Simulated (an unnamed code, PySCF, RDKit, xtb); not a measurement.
# Which structure has the formula CH7Si2Zn+?, part 2 of 3

Only the formula CH7Si2Zn+ is given (charge +1). Aim: find the structure of lowest free energy at 298.15 K, then its properties.

xtb, the unnamed code and PySCF; isolated molecules.

## 6. Refinement at PBE0-D3(BJ)/pcseg-1

6 candidates are relaxed at PBE0-D3(BJ)/pcseg-1 (chosen among the lowest in one piece). The first, c458a:

Input file input.yaml:

```yaml
crystal:
  periodic: [false, false, false]
  atoms:
    - {symbol: C, position_ang: [-1.978696, -0.487228, -0.554190]}
    - {symbol: Si, position_ang: [-0.468425, -0.847913, 0.547171]}
    - {symbol: Si, position_ang: [1.586706, -1.605044, -0.428524]}
    - {symbol: Zn, position_ang: [-1.504841, -2.790433, 1.768174]}
    - {symbol: H, position_ang: [-2.899891, -0.371219, 0.016859]}
    - {symbol: H, position_ang: [-1.828529, 0.441682, -1.100312]}
    - {symbol: H, position_ang: [-2.143488, -1.265207, -1.297566]}
    - {symbol: H, position_ang: [-0.543199, 0.086936, 1.693124]}
    - {symbol: H, position_ang: [2.008160, -2.785740, 0.328120]}
    - {symbol: H, position_ang: [2.526344, -0.495390, -0.322605]}
    - {symbol: H, position_ang: [1.277866, -1.935427, -1.817944]}
basis:
  gaussian:
    orbitals: pcseg-1.json
total_charge: 1
hamiltonian:
  xc: {name: PBE0}
  dispersion: d3bj
scf:
  lower_state_search: "off"
relax:
  f_tol: 0.003
```

The basis set pcseg-1 is read from a file made from the Basis Set Exchange's data (not shown).

The run is started by

```sh
$ dft run input.yaml --threads 2 --pin off --max-ram 4350MiB --events-out events.jsonl --progress --plain --runs-dir runs
```

What it wrote (excerpt; [...] marks lines left out):

```text
Warning: RAYON_NUM_THREADS=2 ignored (pool sized by the plan → 2); use --threads N
[...]
Functional definition: PBE0
  name "PBE0"
[...]
1270 factors; integrals over basis functions are off by at most 3.0e-4 eV
[...]
mean field -65297.72384732 eV, -2399.6470910020 hartree, gradient 1.3e-6 eV, S^2 0.000000; 0 other end points of the search recorded, 0 dependent functions left out
[...]
Atom 7 at    -0.506675    -0.240562     1.847895 Å, force     0.000615     0.000494     0.000387 eV/Å
Atom 8 at     2.274049    -2.253569     0.700314 Å, force     0.000247     0.000246    -0.000742 eV/Å
Atom 9 at     2.120275    -0.372224    -0.896338 Å, force     0.000502    -0.000458    -0.000019 eV/Å
Atom 10 at     1.180858    -2.579509    -1.480868 Å, force    -0.000053     0.000512     0.000417 eV/Å
Dipole moment:    -0.330018    -0.283560     0.202530 e Å
Checks for a lower state left out: stability, starts, cluster_reference, orbital_swaps, neighbouring_geometries, increment
```

Run time: 38 s. Hardware: 2 threads of Intel Xeon 6975P-C (Granite Rapids), shared host.

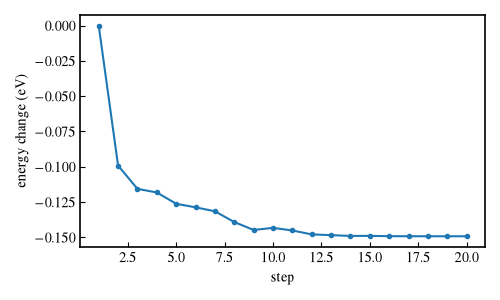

Energy along the run, all evaluated steps.

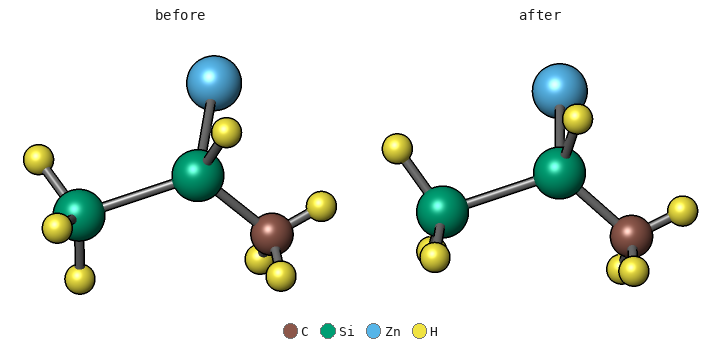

Before and after, at one scale.

After the run. Bond lengths: C1–Si2 1.863 Å, Si2–Si3 2.356 Å, Si2–Zn4 2.498 Å, C1–H5 1.095 Å, C1–H6 1.101 Å, C1–H7 1.095 Å, Si2–H8 1.491 Å, Si3–H9 1.487 Å, Si3–H10 1.488 Å, Si3–H11 1.488 Å. Some angles: C1–Si2–Si3 119.6°, C1–Si2–Zn4 105.6°, Si3–Si2–Zn4 101.5°, C1–Si2–H8 113.5°, Si3–Si2–H8 116.1°, Zn4–Si2–H8 95.8°, Si2–C1–H5 112.7°, Si2–C1–H6 106.5°, Si2–C1–H7 112.7°, Si2–Si3–H9 107.1°.

## 7. Ranking at PBE0-D3(BJ)/pcseg-1

```tsv
label	spin	r2SCAN-D4/def2-SVP (kcal/mol)	PBE0-D3(BJ)/pcseg-1, relaxed (kcal/mol)	time	note
c458a	singlet	0.0	0.0	38 s	
c656a	singlet	2.7	6.6	17 s	
c469ar	singlet	7.7	15.0	12 s	H-bridged
c640b	singlet	19.1	20.3	39 s	
c555a	singlet	19.3	21.5	20 s	
c574ar	singlet	13.5	25.0	16 s	H-bridged
```

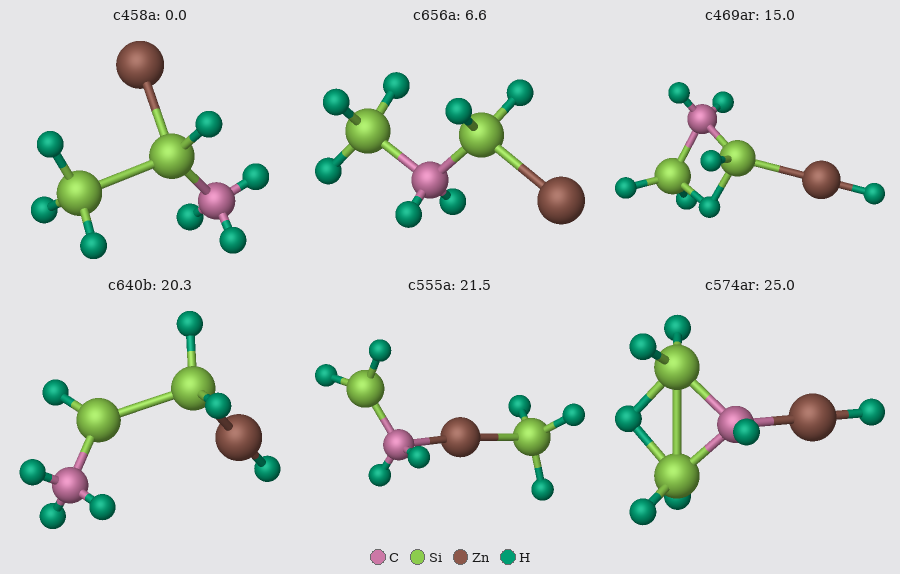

The relaxed structures, with energies at PBE0-D3(BJ)/pcseg-1 in kcal/mol.

## 8. Vibrations and thermal terms

The lowest few in one piece go on as finalists (c640b, c555a, c574ar drop out). Harmonic vibrations at PBE0-D3(BJ)/pcseg-1 test each finalist and give the zero-point energy and the thermal terms. The first, c458a:

Input file input.yaml:

```yaml
crystal:
  periodic: [false, false, false]
  atoms:
    - {symbol: C, position_ang: [-1.938930, -0.348634, -0.569268]}
    - {symbol: Si, position_ang: [-0.577233, -0.960771, 0.544605]}
    - {symbol: Si, position_ang: [1.484137, -1.617449, -0.387628]}
    - {symbol: Zn, position_ang: [-1.403353, -3.117704, 1.495018]}
    - {symbol: H, position_ang: [-2.882660, -0.190476, -0.036219]}
    - {symbol: H, position_ang: [-1.611487, 0.629646, -0.954694]}
    - {symbol: H, position_ang: [-2.106974, -1.003732, -1.430512]}
    - {symbol: H, position_ang: [-0.506675, -0.240562, 1.847895]}
    - {symbol: H, position_ang: [2.274049, -2.253569, 0.700314]}
    - {symbol: H, position_ang: [2.120275, -0.372224, -0.896338]}
    - {symbol: H, position_ang: [1.180858, -2.579509, -1.480868]}
basis:
  gaussian:
    orbitals: pcseg-1.json
total_charge: 1
hamiltonian:
  xc: {name: PBE0}
  dispersion: d3bj
scf:
  lower_state_search: off
phonons: {}
```

The basis set pcseg-1 is read from a file made from the Basis Set Exchange's data (not shown).

The run is started by

```sh
$ dft run input.yaml --threads 2 --pin off --max-ram 4350MiB --events-out events.jsonl --progress --plain --runs-dir runs
```

What it wrote (excerpt; [...] marks lines left out):

```text
Warning: RAYON_NUM_THREADS=2 ignored (pool sized by the plan → 2); use --threads N
[... 2 set-up lines as earlier in the session ...]
[...]
1271 factors; integrals over basis functions are off by at most 2.6e-4 eV
[...]
mean field -65297.87210448 eV, -2399.6525393521 hartree, gradient 1.6e-6 eV, S^2 0.000000; 0 other end points of the search recorded, 0 dependent functions left out
[...]
Atom 10 at     1.180858    -2.579509    -1.480868 Å, force    -0.000060     0.000513     0.000424 eV/Å
Dipole moment:    -0.330021    -0.283557     0.202530 e Å
Vibrations: 76.44 98.36 132.73 149.02 165.46 238.74 411.07 489.95 505.33 584.43 673.44 732.79 782.98 842.42 905.83 918.20 927.14 1285.76 1428.91 1438.95 2262.00 2264.94 2289.37 2291.38 3056.59 3157.84 3198.17 cm⁻¹, zero-point energy 1.940863 eV
Checks for a lower state left out: stability, starts, cluster_reference, orbital_swaps, neighbouring_geometries, increment
```

Wall time 1.9 min (2 threads of Intel Xeon 6975P-C (Granite Rapids), shared host).

## 9. Zero-point energy and free-energy terms

At 298.15 K and 1 atm, ideal gas, rigid rotor and harmonic oscillator:

```tsv
label	SMILES	spin	point group	lowest mode (cm⁻¹)	zero-point (kcal/mol)	G − E (kcal/mol)
c458a	[CH3][SiH]([SiH3])[Zn] ‡	singlet	C1	76	44.8	23.0
c656a	[SiH3][CH2][SiH2][Zn] ‡	singlet	Cs	37	43.7	22.2
c469ar	[ZnH][SiH]1[H][SiH2][CH2]1 ‡	singlet	C1	77	42.9	22.3
```

Chiral structures get −RT ln 2 for their mirror image.

‡ marks the bonded skeleton alone, with all bonds drawn single: no Lewis structure was assigned that passes a check against the bond lengths.

## 10. Energies at the top level

Each finalist gets a single point at CCSD(T)/def2-SVP + MP2/def2-TZVPP - MP2/def2-SVP.

c458a, CCSD(T)/def2-SVP:

input.yaml, as its differences from that of step 8:

```diff
@@ -16,9 +16,6 @@
   gaussian:
-    orbitals: pcseg-1.json
+    orbitals: def2-SVP
 total_charge: 1
-hamiltonian:
-  xc: {name: PBE0}
-  dispersion: d3bj
-scf:
-  lower_state_search: off
-phonons: {}
+correlation:
+  method: ccsd_t
+  frozen_orbitals: {Zn: 5, C: 1, H: 0, Si: 5}
```

The run is started by

```sh
$ dft run input.yaml --threads 2 --pin off --max-ram 4350MiB --events-out events.jsonl --progress --plain --runs-dir runs
```

What it wrote (excerpt; [...] marks lines left out):

```text
Warning: RAYON_NUM_THREADS=2 ignored (pool sized by the plan → 2); use --threads N
Functional definition: HF
  name "HF"
[...]
1139 factors; integrals over basis functions are off by at most 1.1e-3 eV
[...]
mean field -65223.33751976 eV, -2396.9134438850 hartree, gradient 4.3e-6 eV, S^2 0.000000; 0 other end points of the search recorded, 0 dependent functions left out
16 core orbitals not correlated, not the lowest: weight in the atoms' cores, before any rotation towards them, 1.000 or more for the frozen orbitals, at most 0.000 for the correlated occupied ones
reference -65223.33751976 eV, -2396.9134438850 hartree; 19, 19 occupied and 81, 81 virtual orbitals, 1139 factors
second order -18.94483599 eV of doubles, -0.00000000 eV of singles
cycle   1  -19.04148873 eV  change   -9.7e-2 eV  update   1.2e-1
[...]
cycle  10  -19.82092863 eV  change   -4.3e-6 eV  update   2.1e-5
perturbative correction -0.62070950 eV, -0.0228106533 hartree
Total energy: -65243.77915789 eV, -2397.6646602305 hartree
```

Wall time 12 s (2 threads of Intel Xeon 6975P-C (Granite Rapids), shared host).

## 11. c458a at MP2/def2-TZVPP

Input file input.yaml:

```yaml
crystal:
  periodic: [false, false, false]
  atoms:
    - symbol: C
      position_ang: [-1.938930, -0.348634, -0.569268]
    - symbol: Si
      position_ang: [-0.577233, -0.960771, 0.544605]
    - symbol: Si
      position_ang: [1.484137, -1.617449, -0.387628]
    - symbol: Zn
      position_ang: [-1.403353, -3.117704, 1.495018]
    - symbol: H
      position_ang: [-2.882660, -0.190476, -0.036219]
    - symbol: H
      position_ang: [-1.611487, 0.629646, -0.954694]
    - symbol: H
      position_ang: [-2.106974, -1.003732, -1.430512]
    - symbol: H
      position_ang: [-0.506675, -0.240562, 1.847895]
    - symbol: H
      position_ang: [2.274049, -2.253569, 0.700314]
    - symbol: H
      position_ang: [2.120275, -0.372224, -0.896338]
    - symbol: H
      position_ang: [1.180858, -2.579509, -1.480868]
basis:
  gaussian:
    orbitals: def2-TZVPP
total_charge: 1
correlation:
  method: mp2
  frozen_orbitals: {Zn: 5, C: 1, H: 0, Si: 5}
```

The run is started by

```sh
$ dft run input.yaml --threads 2 --pin off --max-ram 4350MiB --events-out events.jsonl --progress --plain --runs-dir runs
```

What it wrote (excerpt; [...] marks lines left out):

```text
Warning: RAYON_NUM_THREADS=2 ignored (pool sized by the plan → 2); use --threads N
[... 2 set-up lines as earlier in the session ...]
[...]
1649 factors; integrals over basis functions are off by at most 1.0e-3 eV
[...]
mean field -65236.75335148 eV, -2397.4064666073 hartree, gradient 2.5e-6 eV, S^2 0.000000; 0 other end points of the search recorded, 0 dependent functions left out
16 core orbitals not correlated, not the lowest: weight in the atoms' cores, before any rotation towards them, 1.000 or more for the frozen orbitals, at most 0.000 for the correlated occupied ones
reference -65236.75335148 eV, -2397.4064666073 hartree; 19, 19 occupied and 242, 242 virtual orbitals, 1649 factors
second order -33.67982044 eV of doubles, -0.00000000 eV of singles
Total energy: -65270.43317192 eV, -2398.6441771793 hartree
```

Wall time 8.1 s (2 threads of Intel Xeon 6975P-C (Granite Rapids), shared host); peak memory 0.75 GiB.

## 12. c656a at CCSD(T)/def2-SVP

Input file input.yaml:

```yaml
crystal:
  periodic: [false, false, false]
  atoms:
    - {symbol: C, position_ang: [-0.700905, 1.513661, -1.915681]}
    - {symbol: Si, position_ang: [-1.369184, 0.860502, -0.226876]}
    - {symbol: Si, position_ang: [0.896153, 0.706721, -2.332312]}
    - {symbol: Zn, position_ang: [1.722420, 1.596558, -4.518456]}
    - {symbol: H, position_ang: [-0.360730, 1.183474, 0.817522]}
    - {symbol: H, position_ang: [-1.541853, -0.612262, -0.343334]}
    - {symbol: H, position_ang: [-2.660557, 1.551109, 0.017619]}
    - {symbol: H, position_ang: [-1.464078, 1.303098, -2.676971]}
    - {symbol: H, position_ang: [-0.587558, 2.602471, -1.826428]}
    - {symbol: H, position_ang: [0.848091, -0.731983, -2.695853]}
    - {symbol: H, position_ang: [2.070967, 1.069585, -1.500094]}
basis:
  gaussian: {orbitals: def2-SVP}
total_charge: 1
correlation: {method: ccsd_t, frozen_orbitals: {Zn: 5, C: 1, H: 0, Si: 5}}
```

The run is started by

```sh
$ dft run input.yaml --threads 2 --pin off --max-ram 4350MiB --events-out events.jsonl --progress --plain --runs-dir runs
```

What it wrote (excerpt; [...] marks lines left out):

```text
Warning: RAYON_NUM_THREADS=2 ignored (pool sized by the plan → 2); use --threads N
[... 2 set-up lines as earlier in the session ...]
[...]
1135 factors; integrals over basis functions are off by at most 1.2e-3 eV
[...]
mean field -65223.25893991 eV, -2396.9105561289 hartree, gradient 4.7e-6 eV, S^2 0.000000; 0 other end points of the search recorded, 0 dependent functions left out
16 core orbitals not correlated, not the lowest: weight in the atoms' cores, before any rotation towards them, 1.000 or more for the frozen orbitals, at most 0.000 for the correlated occupied ones
reference -65223.25893991 eV, -2396.9105561289 hartree; 19, 19 occupied and 81, 81 virtual orbitals, 1135 factors
second order -18.91396528 eV of doubles, -0.00000000 eV of singles
cycle   1  -18.97295644 eV  change   -5.9e-2 eV  update   1.2e-1
[...]
cycle  10  -19.75819814 eV  change   -1.3e-5 eV  update   2.1e-5
perturbative correction -0.61405447 eV, -0.0225660855 hartree
Total energy: -65243.63119251 eV, -2397.6592226032 hartree
```

Run time: 13 s. Hardware: 2 threads of Intel Xeon 6975P-C (Granite Rapids), shared host.

## 13. Putting it together

Energies in kcal/mol from c458a; G adds the thermal terms to the CCSD(T)/def2-SVP + MP2/def2-TZVPP - MP2/def2-SVP energy. The columns left of the relaxed level are at the tight-binding geometries, except for labels with r, relaxed at the screening level.

```tsv
label	SMILES	spin	r2SCAN-D4/def2-SVP	PBE0-D3(BJ)/pcseg-1	HF/def2-SVP	MP2/def2-SVP	CCSD(T)/def2-SVP + MP2/def2-TZVPP - MP2/def2-SVP	G	share at equilibrium	T1
c458a	[CH3][SiH]([SiH3])[Zn] ‡	singlet	0.0	0.0	0.0	0.0	0.0	0.0	96.6 %	0.011
c656a	[SiH3][CH2][SiH2][Zn] ‡	singlet	2.7	6.6	1.8	2.5	2.8	2.0	3.4 %	0.012
c469ar	[ZnH][SiH]1[H][SiH2][CH2]1 ‡	singlet	7.7	15.0	17.1	12.7	12.9	12.2	< 0.1 %	0.013
```

‡ marks the bonded skeleton alone, with all bonds drawn single: no Lewis structure was assigned that passes a check against the bond lengths.

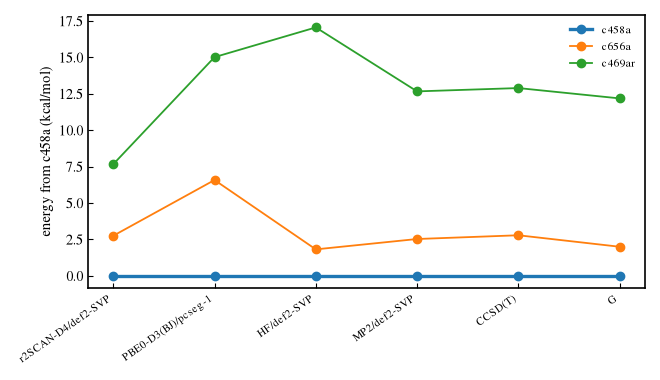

The finalists at each level, measured from c458a.

Lowest found: c458a, `[CH3][SiH]([SiH3])[Zn]` ‡, a singlet of point group C1. Bond lengths: C1–Si2 1.863 Å, Si2–Si3 2.356 Å, Si2–Zn4 2.498 Å, C1–H5 1.095 Å, C1–H6 1.101 Å, C1–H7 1.095 Å, Si2–H8 1.491 Å, Si3–H9 1.487 Å, Si3–H10 1.488 Å, Si3–H11 1.488 Å. Some angles: C1–Si2–Si3 119.6°, C1–Si2–Zn4 105.6°, Si3–Si2–Zn4 101.5°, C1–Si2–H8 113.5°, Si3–Si2–H8 116.1°, Zn4–Si2–H8 95.8°, Si2–C1–H5 112.7°, Si2–C1–H6 106.5°, Si2–C1–H7 112.7°, Si2–Si3–H9 107.1°.

```xyz
11

C    -1.9389   -0.3486   -0.5693
Si   -0.5772   -0.9608    0.5446
Si    1.4841   -1.6174   -0.3876
Zn   -1.4034   -3.1177    1.4950
H    -2.8827   -0.1905   -0.0362
H    -1.6115    0.6296   -0.9547
H    -2.1070   -1.0037   -1.4305
H    -0.5067   -0.2406    1.8479
H     2.2740   -2.2536    0.7003
H     2.1203   -0.3722   -0.8963
H     1.1809   -2.5795   -1.4809
```

‡ marks the bonded skeleton alone, with all bonds drawn single: no Lewis structure was assigned that passes a check against the bond lengths.

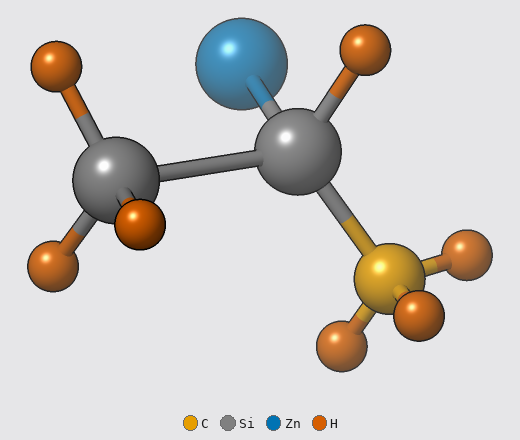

The lowest structure found, seen from a chosen angle (carbon amber, silicon grey, zinc blue, hydrogen orange).

(Continued in part 3 of 3.)
